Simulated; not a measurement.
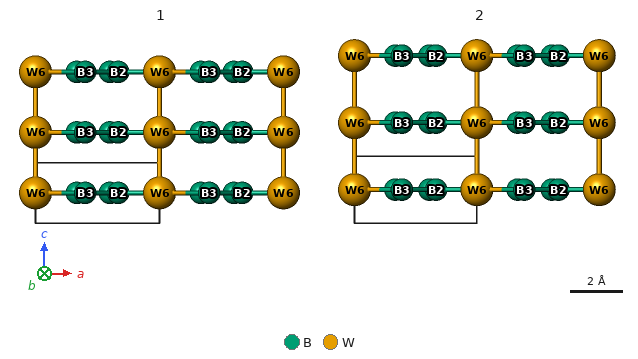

Two geometries of a crystal of B5W (a generated structure, set up in P-62m) (coarse preliminary run), drawn at one scale. One is the start of a relaxation, the other its converged end. The picture is a ball-and-stick view of the cell of the calculation, repeated 2 × 1 × 3 with one cell outlined, seen along the b axis.

Theory: DFT PBE, scalar-relativistic, plane waves, PAW. (plane-wave cutoff 420 eV; k-point mesh 6 × 6 × 6; occupations gaussian; smearing width 0.1 eV; no spin polarisation; cell and atoms relaxed; force threshold 0.04 eV/Å; at most 70 steps)

Which geometry has the lower energy?

Answer. Structure 1 is the relaxed one. The largest moves relative to the cell, 0.069 Å, are those of B atoms. W stays in place. The volume changes by −7.3 %, with a = b 5.495 → 5.567 Å (+1.3 %), c 2.605 → 2.352 Å (−9.7 %). Some distances before and after: W–W 2.605 → 2.352 Å, B–W 2.130 → 2.227 Å. Bond angles that change, for instance: B–B–B 137.4° → 141.8°, B–B–W 111.3° → 109.1°. The space group stays P-62m (No. 189). The energy falls by 0.467 eV per cell of the calculation in 6 accepted moves (7 points after the start). The largest force component goes from 0.11 to 0.00075 eV/Å. The pressure goes from −0.81 to −0.01 GPa. The SCF was repeated once at an unchanged geometry on a basis and grid sized afresh for the cell, which shifted the energy by 2.1 meV per cell of the calculation at most. The run took 42 s on 1 thread of Arm Neoverse V1, on a shared host, peak memory 0.36 GiB.

Limits of the set-up: the k-point mesh is coarse for a cell with partly filled bands.
